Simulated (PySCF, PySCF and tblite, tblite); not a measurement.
**C₃H₅BN₂O₂: a path driven as rotation about a bond, and NMR exchange**

Aim: the barrier and rate of rotation about a bond in C₃H₅BN₂O₂ (`OB(O)c1cc[nH]n1`), and what it does to NMR lines.

Computed with tblite 0.8.0 (tight binding) and PySCF 2.14.0 (DFT, with response routines of our own); each step states its level. Atoms count from 0 throughout.

## Step 1: The molecule as given

13 atoms, charge 0, multiplicity 1; geometry from: force field or distance geometry start.

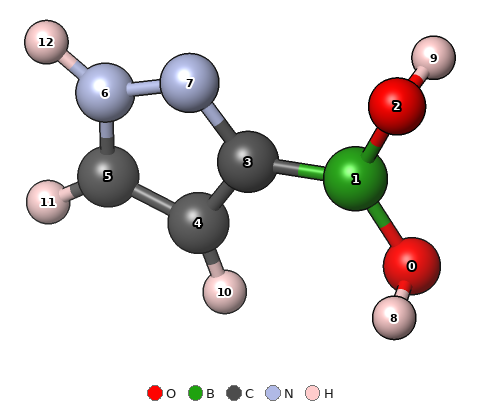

The starting geometry (oxygen red, boron green, carbon dark grey, nitrogen light blue, hydrogen pink), atoms numbered.

## Step 2: GFN2-xTB relaxation, start minimum

Job settings and geometry (Å):

```
{"job": {"xc": "GFN2-xTB", "basis": "xTB", "kind": "relax"}, "charge": 0, "multiplicity": 1}
O     -2.311600     1.222500     0.269800
B     -1.586100    -0.002100     0.527300
O     -2.244800    -1.135200     1.185400
C     -0.075600    -0.115100     0.125400
C      0.682300     0.855800    -0.469900
C      1.923700     0.284200    -0.625500
N      1.891200    -0.958900    -0.124900
N      0.684300    -1.215000     0.345500
H     -2.187200     1.772600     1.085300
H     -2.632100    -1.663900     0.438700
H      0.371900     1.849100    -0.777500
H      2.798800     0.742400    -1.062500
H      2.680900    -1.635800    -0.082400
```

Run with:

```bash
$ OMP_NUM_THREADS=1 python ens_run.py task.json out
```

One launch serves the whole session.

Output:

```text
step      E/eV     max force
  0    -658.37712    2.758
  1    -658.67005    1.606
  2    -658.78089    0.766
  3    -658.81903    0.933
  4    -658.84909    0.387
  5    -658.86222    0.316
  6    -658.87454    0.502
  7    -658.89593    0.699
  8    -658.91962    0.654
  9    -658.94406    0.670
 10    -658.97212    0.678
 11    -659.00988    0.742
 12    -659.06652    1.138
 13    -659.07089    1.937
 14    -659.18022    1.014
 15    -659.22828    0.616
 16    -659.25733    0.451
 17    -659.27242    0.402
 18    -659.29673    0.500
 19    -659.31776    0.541
 20    -659.33577    0.621
 21    -659.34916    0.608
 22    -659.36455    0.372
 23    -659.38409    0.439
 24    -659.39760    0.495
 25    -659.42309    0.757
 26    -659.45854    0.864
 27    -659.53191    1.213
 28    -659.63432    1.227
 29    -659.42656    4.081
 30    -659.71839    0.667
 31    -659.74411    0.423
 32    -659.76427    0.332
 33    -659.78637    0.456
 34    -659.79811    0.359
 35    -659.81389    0.248
 36    -659.81984    0.198
 37    -659.82530    0.226
 38    -659.82963    0.168
 39    -659.83267    0.152
 40    -659.83483    0.135
 41    -659.83733    0.190
 42    -659.84139    0.200
 43    -659.84733    0.236
 44    -659.85334    0.230
 45    -659.85833    0.187
 46    -659.86158    0.171
 47    -659.86403    0.146
 48    -659.86652    0.130
 49    -659.86857    0.114
 50    -659.87028    0.124
 51    -659.87205    0.137
 52    -659.87422    0.154
 53    -659.87668    0.129
 54    -659.87890    0.138
 55    -659.88033    0.099
 56    -659.88111    0.107
 57    -659.88159    0.050
 58    -659.88191    0.043
 59    -659.88220    0.039
 60    -659.88243    0.043
 61    -659.88266    0.030
 62    -659.88280    0.029
 63    -659.88292    0.039
 64    -659.88311    0.047
 65    -659.88351    0.078
 66    -659.88420    0.087
 67    -659.88504    0.082
 68    -659.88569    0.063
 69    -659.88614    0.059
 70    -659.88663    0.074
 71    -659.88728    0.067
 72    -659.88806    0.070
 73    -659.88873    0.070
 74    -659.88918    0.058
 75    -659.88952    0.060
 76    -659.88979    0.045
 77    -659.89005    0.042
 78    -659.89033    0.056
 79    -659.89069    0.075
 80    -659.89110    0.071
 81    -659.89143    0.041
 82    -659.89158    0.022
 83    -659.89162    0.016
 84    -659.89165    0.017
 85    -659.89170    0.017
 86    -659.89179    0.035
 87    -659.89192    0.032
 88    -659.89205    0.037
 89    -659.89213    0.027
 90    -659.89218    0.024
 91    -659.89225    0.022
 92    -659.89235    0.027
 93    -659.89243    0.021
 94    -659.89247    0.013
 95    -659.89249    0.010
 96    -659.89250    0.008
 97    -659.89252    0.007
 98    -659.89252    0.005
 99    -659.89253    0.003
```

Relaxing gained 1.515 eV and moved the atoms by 0.46 Å on average (rms).

## Step 3: Relaxed scan, rotation

Job settings and geometry (Å):

```
{"job": {"xc": "GFN2-xTB", "basis": "xTB", "coordinate": [["t", [0, 1, 3, 4], 0.25], ["t", [0, 1, 3, 7], 0.25], ["t", [2, 1, 3, 4], 0.25], ["t", [2, 1, 3, 7], 0.25]], "kind": "drive"}, "charge": 0, "multiplicity": 1}
O     -2.159417     1.387302     0.460751
B     -1.578571     0.171347     0.545061
O     -2.301580    -0.878993     1.021140
C     -0.088567    -0.009451     0.095386
C      0.827586     0.936653    -0.419812
C      1.986118     0.240034    -0.644102
N      1.740041    -1.035979    -0.274982
N      0.501959    -1.201125     0.169987
H     -3.069737     1.392645     0.759401
H     -1.810144    -1.699661     1.045038
H      0.634866     1.974567    -0.590037
H      2.940100     0.543244    -1.026298
H      2.372958    -1.820095    -0.306831
```

Output:

```text
point  coordinate     E/eV
  0    -75.200     -659.88045
  1    -60.300     -659.84802
  2    -45.400     -659.80389
  3    -30.300     -659.75790
  4    -15.200     -659.72141
  5     -0.100     -659.70074
  6     15.100     -659.69610
  7     30.200     -659.70419
  8     45.200     -659.71812
  9     60.100     -659.73007
 10     75.000     -659.73508
 11     90.100     -659.73665
```

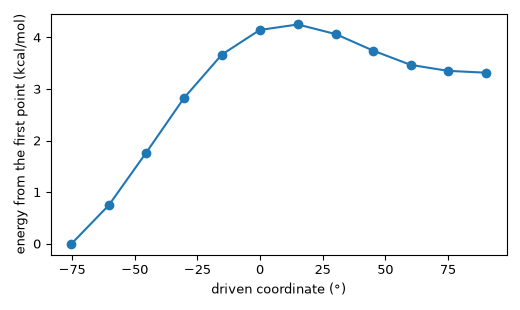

Energy along the scan.

## Step 4: Nudged elastic band, leg 1

Changed since step 3:

```diff
@@ -1,2 +1,2 @@
-{"job": {"xc": "GFN2-xTB", "basis": "xTB", "coordinate": [["t", [0, 1, 3, 4], 0.25], ["t", [0, 1, 3, 7], 0.25], ["t", [2, 1, 3, 4], 0.25], ["t", [2, 1, 3, 7], 0.25]], "kind": "drive"}, "charge": 0, "multiplicity": 1}
+{"job": {"xc": "GFN2-xTB", "basis": "xTB", "kind": "neb"}, "charge": 0, "multiplicity": 1}
 O     -2.159417     1.387302     0.460751
```

Output:

```text
image   E - E0 / eV
  0       0.0000
  1       0.0430
  2       0.1328
  3       0.1921
  4       0.1889
  5       0.1624
  6       0.1552
```

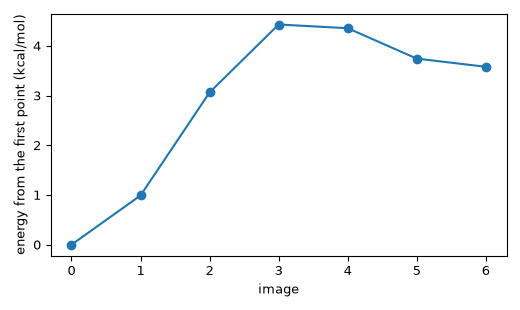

Energy along the band.

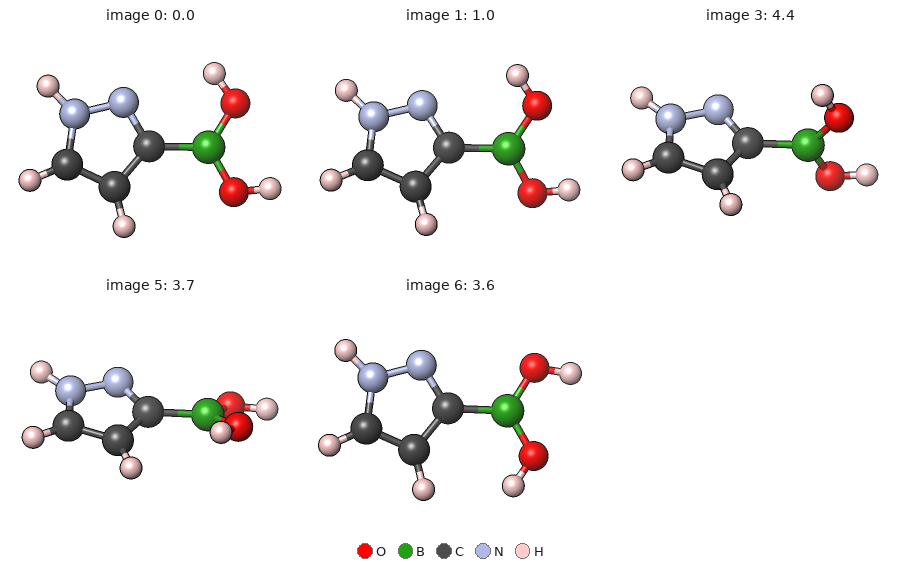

Images along the band, with energies in kcal/mol.

## Step 5: Saddle search, leg 1

Job settings and geometry (Å):

```
{"job": {"xc": "GFN2-xTB", "basis": "xTB", "kind": "saddle"}, "charge": 0, "multiplicity": 1}
O     -2.511520     0.731131    -0.447443
B     -1.615955     0.130170     0.356664
O     -2.018871    -0.215689     1.612146
C     -0.130597    -0.093461    -0.128906
C      0.944722     0.809866     0.043474
C      2.042968     0.175951    -0.479560
N      1.613398    -1.024893    -0.916805
N      0.311122    -1.200421    -0.709076
H     -3.377164     0.832088    -0.047049
H     -1.372981    -0.658886     2.158567
H      0.895829     1.784834     0.482632
H      3.067589     0.477780    -0.557802
H      2.151460    -1.748469    -1.366840
```

Output:

```text
step      E/eV     max force
  0    -659.70043   0.0453
  1    -659.69965   0.0751
  2    -659.69698   0.1364
  3    -659.69890   0.0146
  4    -659.69783   0.0348
  5    -659.69844   0.0061
  6    -659.69792   0.0060
  7    -659.69755   0.0126
  8    -659.69736   0.0128
  9    -659.69732   0.0102
 10    -659.69732   0.0000
lowest wavenumbers (cm-1): -46.7 112.8 144.7 317.4 376.8 540.7
```

Point group C1; 1 imaginary mode, 47i cm⁻¹, carried by O0, O2, C4, N7. Steps downhill from it reached both ends.

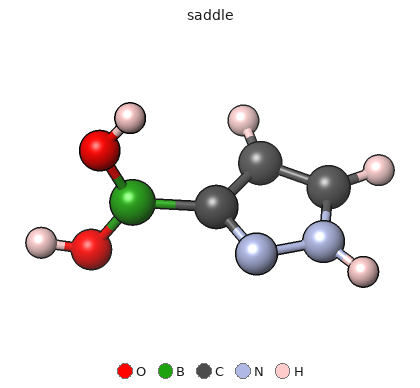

The saddle point.

## Step 6: Shieldings, start: revPBE/pcSseg-1 in acetonitrile

Job settings and geometry (Å):

```
{"job": {"kind": "nmr", "xc": "revPBE", "basis": "pcSseg-1", "solvent": "acetonitrile", "pop": false}, "charge": 0, "multiplicity": 1}
O     -2.159417     1.387302     0.460751
B     -1.578571     0.171347     0.545061
O     -2.301580    -0.878993     1.021140
C     -0.088567    -0.009451     0.095386
C      0.827586     0.936653    -0.419812
C      1.986118     0.240034    -0.644102
N      1.740041    -1.035979    -0.274982
N      0.501959    -1.201125     0.169987
H     -3.069737     1.392645     0.759401
H     -1.810144    -1.699661     1.045038
H      0.634866     1.974567    -0.590037
H      2.940100     0.543244    -1.026298
H      2.372958    -1.820095    -0.306831
```

Output:

```text
coarse grid: 11744 points
cycle   1  E = -401.8224578071  dE =  1.401e+00  |g| = 1.031e+00  |ddm| = 3.452e+00
cycle   2  E = -401.3566428050  dE =  4.658e-01  |g| = 1.843e+00  |ddm| = 2.202e+00
cycle   3  E = -402.0115147815  dE = -6.549e-01  |g| = 2.224e-01  |ddm| = 1.558e+00
cycle   4  E = -402.0206175754  dE = -9.103e-03  |g| = 1.069e-01  |ddm| = 2.495e-01
cycle   5  E = -402.0227282693  dE = -2.111e-03  |g| = 4.395e-02  |ddm| = 1.014e-01
cycle   6  E = -402.0231808499  dE = -4.526e-04  |g| = 9.576e-03  |ddm| = 3.825e-02
cycle   7  E = -402.0231961823  dE = -1.533e-05  |g| = 4.478e-03  |ddm| = 9.844e-03
cycle   8  E = -402.0232002282  dE = -4.046e-06  |g| = 1.339e-03  |ddm| = 3.980e-03
final grid: 116096 points
cycle   9  E = -402.0974754549  dE = -4.923e-05  |g| = 1.656e-02  |ddm| = 4.414e-02
cycle  10  E = -402.0973497294  dE =  1.257e-04  |g| = 3.056e-02  |ddm| = 3.441e-02
cycle  11  E = -402.0975280088  dE = -1.783e-04  |g| = 3.551e-03  |ddm| = 2.252e-02
cycle  12  E = -402.0975308661  dE = -2.857e-06  |g| = 1.064e-03  |ddm| = 3.222e-03
cycle  13  E = -402.0975310954  dE = -2.293e-07  |g| = 2.704e-04  |ddm| = 9.823e-04
cycle  14  E = -402.0975311102  dE = -1.474e-08  |g| = 6.434e-05  |ddm| = 2.359e-04
cycle  15  E = -402.0975311110  dE = -7.973e-10  |g| = 2.889e-05  |ddm| = 7.438e-05
converged SCF energy = -402.0975311110

GIAO shielding tensors (ppm)
atom      isotropic    diamagn.    paramagn.     s11        s22        s33       span
  0 O      223.747     386.320    -162.574    125.473    262.404    283.363    157.890
  1 B       73.514     195.884    -122.370     56.852     74.701     88.990     32.138
  2 O      217.139     388.542    -171.402     99.926    264.842    286.651    186.725
  3 C       39.213     253.795    -214.582    -30.221     11.545    136.315    166.537
  4 C       69.974     253.136    -183.162     -9.132     60.343    158.710    167.843
  5 C       54.495     250.237    -195.742    -21.084     43.598    140.970    162.054
  6 N       34.489     325.204    -290.715    -75.302     57.298    121.472    196.775
  7 N      -68.261     328.353    -396.614   -298.940    -85.800    179.956    478.897
  8 H       26.887      28.614      -1.727     20.778     23.285     36.598     15.821
  9 H       25.876      32.893      -7.017     17.935     24.429     35.265     17.330
 10 H       24.838      32.307      -7.469     22.399     24.762     27.353      4.955
 11 H       23.981      30.088      -6.108     21.796     24.926     25.221      3.425
 12 H       21.414      30.854      -9.441     15.834     22.983     25.425      9.592
```

It took 16 s on 1 thread of Intel Xeon Platinum 8488C, shared host; peak memory 0.63 GiB.

Key values: HOMO -6.18 eV, LUMO -0.96 eV; dipole 3.25 D.

(Part 1 of 2 ends here.)
